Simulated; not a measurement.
# Layer-resolved density of states of Br/Hf(0001)

The density of states of Br/Hf(0001), projected onto the atoms of each layer (PBE, 6 × 6 k-points in the plane). Symbols along the top name the layers, the dashed line is the Fermi level. The brightest or darkest 1 % of values share one colour.

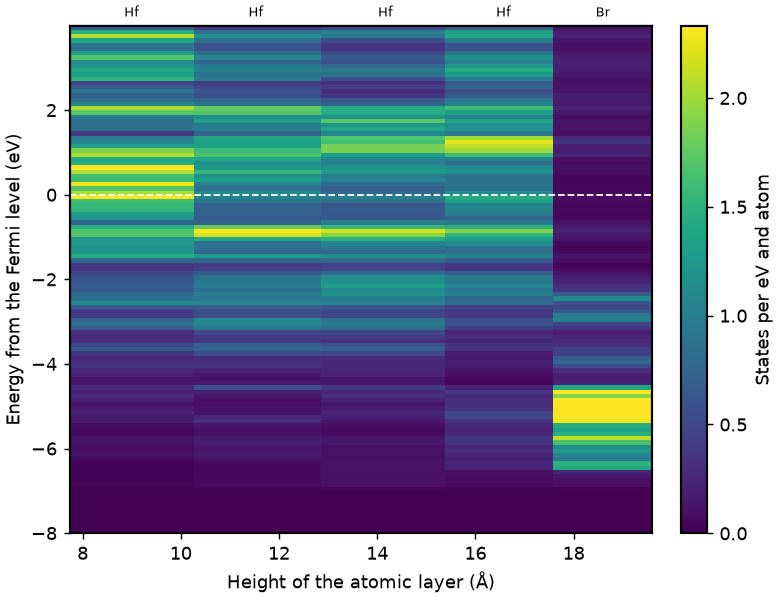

The filled Br states in this window gather around −5.0 eV: 53 % of them lie within 0.75 eV of it. Within 1 eV of the Fermi level the Hf layer at 9.0 Å has the most states, 1.69 per eV and atom, and the Br layer at 18.6 Å the fewest, 0.09. There is one Br atom to 17.7 Å² of surface. Br sits on the upper face alone, in fcc hollows; whether it would rather sit elsewhere isn't told here. The lower face is bare. Spin–orbit coupling is left out.

Values given without a source come from calculations.

Run time: 14 min on 4 threads of Arm Neoverse V1, shared host (relaxation of atoms and DOS, PBE, Hf8Br, 18 atoms, k-mesh 6×6×1, cutoff 420 eV).
